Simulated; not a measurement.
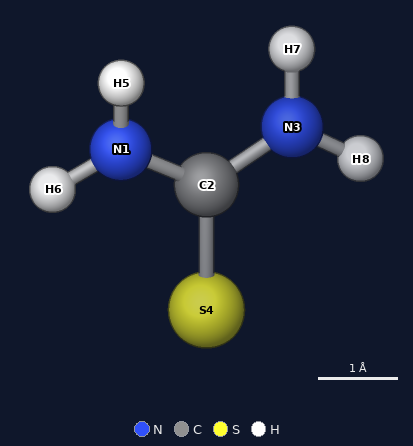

The structure as given in the input (ball-and-stick view, seen at a tilt; atoms are numbered from 1 in the order of the input).

# What a change does: single-point calculation on CH4N2S

System: CH4N2S, charge +1, multiplicity 2.
Method of the first run: UKS PBE-D4/def2-SVP.

The geometry comes from this level: PBE0-D4/def2-TZVPP. Text and figures count atoms from 1; the logs count them from 0 in places.

### Input, the first run
```yaml
crystal:
  periodic: [false, false, false]
  atoms:
    - { symbol: "N", position_ang: [0.85139169, -1.28580627, -0.32491166] }
    - { symbol: C, position_ang: [-0.10044343, -0.42074173, -0.03499137] }
    - { symbol: "N", position_ang: [-1.34947001, -0.79946695, 0.1517633] }
    - { symbol: S, position_ang: [0.29866475, 1.2495952, 0.103541] }
    - { symbol: H, position_ang: [0.708056, -2.28136283, -0.240849] }
    - { symbol: H, position_ang: [1.76406795, -0.97092862, -0.61243603] }
    - { symbol: H, position_ang: [-1.66552363, -1.72659641, -0.09172132] }
    - { symbol: H, position_ang: [-2.0334633, -0.1574124, 0.51879508] }
magnetization:
  spin_polarized: true
  initial_magnetization: 1
total_charge: 1
basis:
  gaussian: { orbitals: def2-SVP }
hamiltonian:
  xc: pbe
  dispersion: d4
```

Command:
```bash
dft run input.yaml --threads 4 --pin off --max-ram 10240MiB --backend cpu --events-out ev --progress --plain --runs-dir out
```

Hardware: 4 threads of Intel Xeon @ 2.50GHz (Skylake/Cascade Lake), 189 GiB of memory available, shared host.

### Output (the first run)
```
Engine: dft, x86_64-unknown-linux-gnu
Functional definition: PBE
  parameter kappa = 0.804
  parameter beta = 0.06672455060314922
  exchange = pbe_x(kappa = kappa, mu = beta*pi^2/3)
  correlation = pbe_c(beta = beta)
939 factors; their error is unknown
mean field evaluation 1: about -14864.7672 eV, gradient 8.0e1 eV
mean field evaluation 2: about -14743.0465 eV, gradient 1.6e2 eV
mean field evaluation 4: about -14883.7477 eV, gradient 3.7e1 eV
mean field evaluation 8: about -14894.2122 eV, gradient 4.1e-1 eV
mean field evaluation 16: about -14894.1504 eV, gradient 1.1e-2 eV
mean field evaluation 32: about -14893.9559 eV, gradient 2.8e0 eV
mean field -14894.15043789 eV, -547.3499329746 hartree, gradient 6.9e-6 eV, S^2 0.752836; 4 other end points of the search recorded, 0 dependent functions left out
reference -14894.15046220 eV, -547.3499338679 hartree; 20, 19 occupied and 60, 61 virtual orbitals, 939 factors
Total energy: -14894.28465906 eV, -547.3548655115 hartree
```

For the second run the input was changed thus:
```diff
-  xc: pbe
+  xc: pbe0
```

What does this change do to the results?

The total energies belong to different methods, so their difference says nothing on which is more stable or more accurate. The functional changes from PBE to PBE0.

### Output (the second run)
```
Engine: dft, x86_64-unknown-linux-gnu
Functional definition: PBE0
  parameter a = 0.25
  parameter kappa = 0.804
  parameter beta = 0.06672455060314922
  exchange = (1 - a)*pbe_x(kappa = kappa, mu = beta*pi^2/3) + a*exact_x
  correlation = pbe_c(beta = beta)
796 factors; integrals over basis functions are off by at most 1.3e-3 eV
mean field evaluation 1: about -14879.0751 eV, gradient 6.0e1 eV
mean field evaluation 2: about -14846.8006 eV, gradient 9.4e1 eV
mean field evaluation 4: about -14894.9331 eV, gradient 3.6e0 eV
mean field evaluation 8: about -14895.2021 eV, gradient 2.8e-1 eV
mean field evaluation 16: about -14895.2201 eV, gradient 1.0e-1 eV
mean field evaluation 32: about -14895.2228 eV, gradient 3.7e-5 eV
mean field -14895.22283350 eV, -547.3893427864 hartree, gradient 6.0e-6 eV, S^2 0.754020; 2 other end points of the search recorded, 0 dependent functions left out
reference -14895.22285243 eV, -547.3893434821 hartree; 20, 19 occupied and 60, 61 virtual orbitals, 796 factors
Total energy: -14895.33408430 eV, -547.3934311779 hartree
```

### The two runs side by side

```csv
quantity,the first run,the second run
outcome,converged,converged
total energy (hartree),−547.354866,−547.393431
⟨S²⟩,0.753,0.754
basis functions,80,80
wall time (shared host),8 s,11 s
```
